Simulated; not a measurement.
## Electronic structure of C3H9AlO2 (SMILES C[CH2][Al]([OH])[O]C) in real space

Input file:

```
crystal:
  periodic: [false, false, false]
  atoms:
    - {symbol: C, position_ang: [-0.071123, -1.459018, 1.308924]}
    - {symbol: C, position_ang: [0.921338, -1.337047, 0.153382]}
    - {symbol: Al, position_ang: [0.760057, 0.228571, -0.996134]}
    - {symbol: O, position_ang: [1.856683, 0.384664, -2.280411]}
    - {symbol: O, position_ang: [-0.386777, 1.451178, -0.819972]}
    - {symbol: C, position_ang: [-1.455319, 1.814614, -0.004565]}
    - {symbol: H, position_ang: [0.094640, -2.367678, 1.895488]}
    - {symbol: H, position_ang: [-1.105197, -1.490592, 0.955242]}
    - {symbol: H, position_ang: [0.002788, -0.614467, 1.999343]}
    - {symbol: H, position_ang: [1.950371, -1.352201, 0.533634]}
    - {symbol: H, position_ang: [0.858949, -2.219619, -0.495467]}
    - {symbol: H, position_ang: [1.831712, 1.128278, -2.880483]}
    - {symbol: H, position_ang: [-1.270916, 2.795158, 0.448414]}
    - {symbol: H, position_ang: [-2.375718, 1.889332, -0.594530]}
    - {symbol: H, position_ang: [-1.633188, 1.097928, 0.806436]}
basis:
  gaussian: {orbitals: def2-TZVPP}
hamiltonian: {xc: pbe0, dispersion: d4}
output: {orbitals: {seedname: orbitals}}
```

Run with:

```sh
dft run in.yaml --threads 2 --pin off --events-out ev --progress --plain --max-ram 32768MiB --backend cuda --devices 0, --max-vram 18GiB
```

Geometry: PBE0-D4/def2-TZVP.

Theory: RKS PBE0-D4/def2-TZVPP.

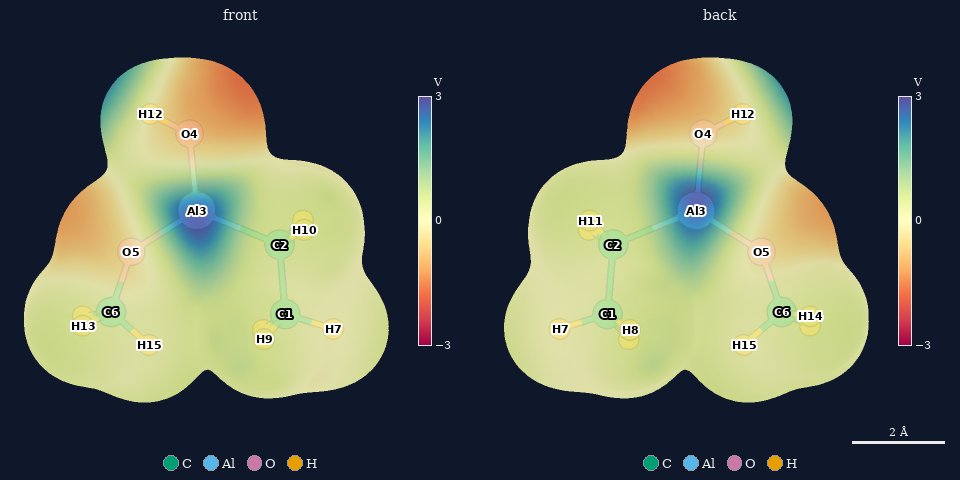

Figure 1. The molecular electrostatic potential painted on the density surface at 0.002 e/bohr³, seen from the front and from behind; red is negative and blue positive.

Q: Describe the electrostatic potential map.

A: The most negative region (about −1.6 V, or −37 kcal/mol for a unit charge) lies over O4, the most positive (about +2.9 V, or +67 kcal/mol for a unit charge) over Al3. O4 is a likely acceptor of a hydrogen bond.

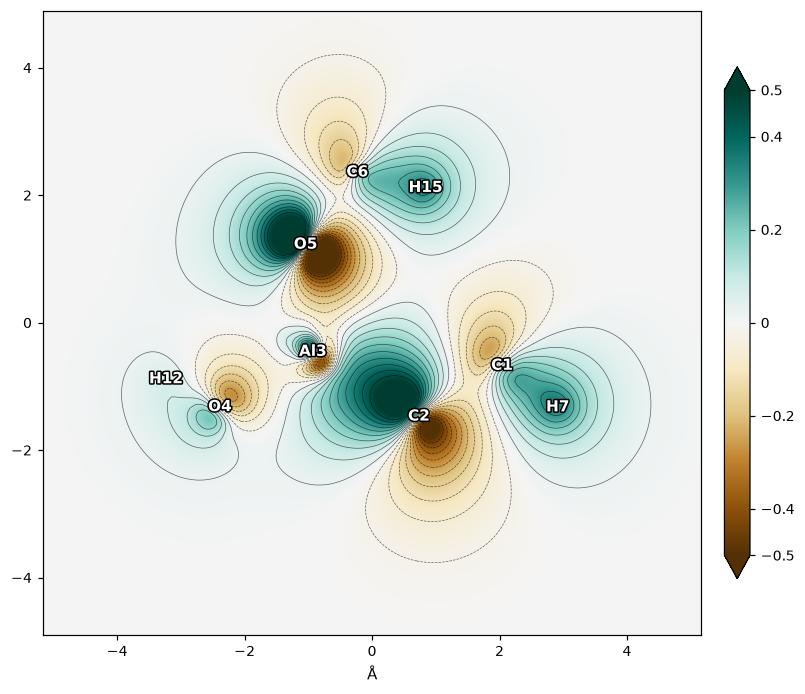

Figure 2. The HOMO on the plane of atoms O5, C6 and H15 (values in Å⁻³ᐟ²; the overall sign is arbitrary).

Q: Where does this orbital lie, and at what energy?

A: Its weight (Hirshfeld) is mainly on C2 (about 30 %), O5 (about 25 %), Al3 (about 15 %) and C1 (about 5 %). Its energy is −7.56 eV.

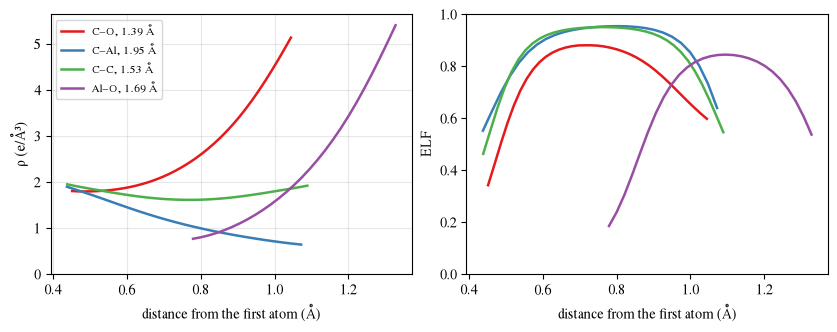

Figure 3. Total electron density and ELF along straight lines between neighbouring atoms. The curves leave out the atomic cores.

Q: What can be read from the curves?

A: C–O (1.39 Å): ρ at the midpoint is about 2.1 e/Å³, with its minimum of 1.8 e/Å³ about 0.5 Å from C; the ELF peaks at about 0.90 between the atoms: a polar covalent bond.
C–Al (1.95 Å): ρ is about 0.74 e/Å³ halfway; the ELF peaks at about 0.95 between the atoms, as expected for a polar covalent bond.
C–C (1.53 Å): the density is about 1.6 e/Å³ at the midpoint; the ELF peaks at about 0.95 between the atoms (a covalent bond).
Al–O (1.69 Å): the density is about 0.89 e/Å³ at the midpoint; the ELF peaks at about 0.85 in the valence shell of O, 0.6 Å from its nucleus, and is about 0.40 at the midpoint.

Time and hardware: the PBE0-D4/def2-TZVPP single point behind this (15 atoms in its input) took 4.1 s of wall time on one NVIDIA H100 GPU, with 2 threads of AMD EPYC 7R13. The host and GPU were shared, so the time is rough. The program was a development build.
